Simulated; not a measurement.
# CaF2 in CeO2: predicting the transmission of electrons through a thicker layer

How it was computed: unnamed code, plane waves with PAW datasets, PBE. A layer of CaF2 (fluorite 111) is set into CeO2 (fluorite 111), which serves as both leads, on a net of side 3.861 Å (strains of 0.0 % for the lead and −0.9 % for the layer, against typed lattice constants near PBE's), with spacings from relaxations of each crystal; the joins are as laid, not relaxed. T is the transmission of one spin for electrons 0.15 eV into the lead's conduction band (from the first grid energy with a channel), at one wavevector off the zone centre across the current, summed over the channels open there; d is the cell's length less the lead's stretch. The conduction offset, layer less lead, is +3.18 eV between the band edges, whatever their valley.

What is known so far:

```
  stack (planes)  d (Å)        T
CeO2 18 / CaF2 3   3.20  2.91e−3
CeO2 18 / CaF2 6   6.42  2.71e−5
CeO2 18 / CaF2 9   9.63  2.53e−7
```

Task: A further stack, CeO2 18 / CaF2 12, has d = 12.84 Å. Fit T ∝ exp(−βd) to the rows shown and predict its T.

A: Take y = ln T: −5.84, −10.52 and −15.19. The means are d = 6.42 Å and y = −10.51; Σ(Δd Δy) = −30.06 and Σ(Δd)² = 20.67, so the slope is −1.454 Å⁻¹ (β = 1.454 Å⁻¹). At d = 12.84 Å, y = −10.51 − 1.454 × 6.42 = −19.85, or T = 2.38e−9.

Check: The run gave T = 1.24e−9. The prediction is 1.92 times that, too high by 92 %. Step by step the slopes are 1.45, 1.46 and 1.66 Å⁻¹. How much of this is a real bend and how much error of the rows wasn't traced.

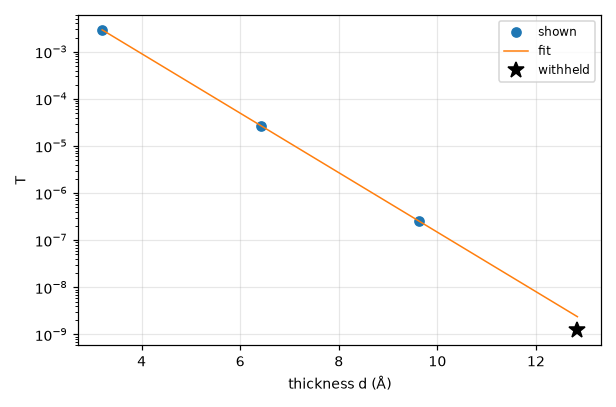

Fit and withheld run.

**Limits.** The energy is tied to a grid of 0.07 eV, and to each cell's own Fermi level, so its depth in the band drifts by up to a step between stacks, which bends ln T. Semilocal functionals make gaps too small, often by an eV or more, which enters masses, offsets and β. No spin-orbit coupling. Series are chosen for lead steps under 40 meV (30 for wells), a barrier that blocks and a steady trend in the rows shown; the data set holds 236 series of this kind, and not all pass.

Wall times in the study that this comes from, which may hold more runs than are used here (PBE), all on 4 threads of Arm Neoverse V2, shared host:

| run | formula | atoms | k-mesh | cutoff | wall time |
| --- | --- | --- | --- | --- | --- |
| cell relaxation | CeO2 | 9 | 8×8×4 | 420 eV | 14 s |
| SCF and bands | CeO2 | 9 | 8×8×4 | 420 eV | 12 s |
| cell relaxation | CaF2 | 9 | 8×8×4 | 420 eV | 10 s |
| SCF and bands | CaF2 | 9 | 8×8×4 | 420 eV | 7.4 s |
| SCF and transmission | CaCe6O12F2 | 21 | 8×8×1 | 420 eV | 18 s |
| SCF and transmission | CaCe3O6F2 | 24 | 8×8×1 | 420 eV | 24 s |
| SCF and transmission | CaCe2O4F2 | 27 | 8×8×1 | 420 eV | 18 s |
| SCF, transmission and DOS | Ca2Ce3O6F4 | 30 | 8×8×1 | 420 eV | 41 s |
| align-bands (post-processing) | Ca2Ce3O6F4 | 30 | – | – | 0.07 s |

[Logs are printed without paths, hosts, clocks, repeated set-up lines and the standing remarks that a program may print on its own settings, such as how far it seeks lower states.]
